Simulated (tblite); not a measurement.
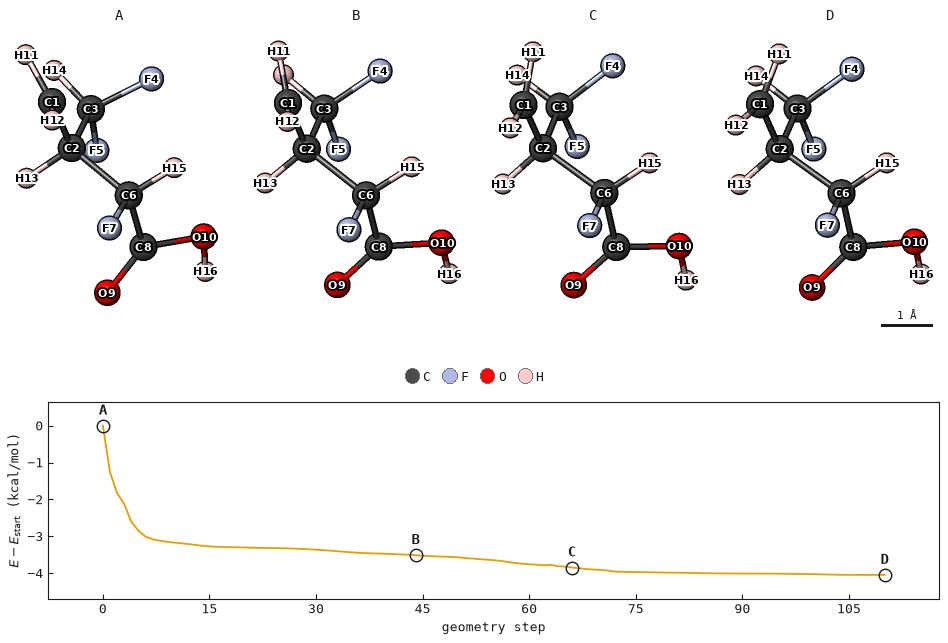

Frames of a relaxation of C5H6F3O2 (multiplicity 2), marked on the history of the run. A ball-and-stick model, seen from a free direction.

These are results of tblite 0.8.0, GFN2-xTB geometry optimisation, gas phase, not measurements. 

**Describe the path.**

The largest move after the best rigid fit is that of H11, 0.87 Å. Largest moves by element: H 0.87 Å, F 0.29 Å, O 0.16 Å, C 0.09 Å. Some distances before and after: C2–C6 1.531 → 1.565 Å, C1–C2 1.500 → 1.470 Å, C8–O10 1.355 → 1.326 Å, C1–H11 1.094 → 1.073 Å. Among the angles between lasting bonds that change: C8–O10–H16 103.6° → 111.1°, C1–C2–H13 106.5° → 111.4°, O9–C8–O10 120.3° → 124.9°. The energy falls by 4.05 kcal/mol in 110 geometry steps. From step 0 to 44: H11 moves most (0.32 Å), energy −3.51 kcal/mol. From step 44 to 66: H11 moves most (0.38 Å), energy −0.34 kcal/mol. From step 66 to 110: H12 moves most (0.25 Å), energy −0.20 kcal/mol.

Run time: the GFN2-xTB geometry optimisation behind this (16 atoms in its input) took 1.1 s (wall time) on one thread of Arm Neoverse N1, with a peak memory of 0.18 GiB. The host was shared, so the time is rough.
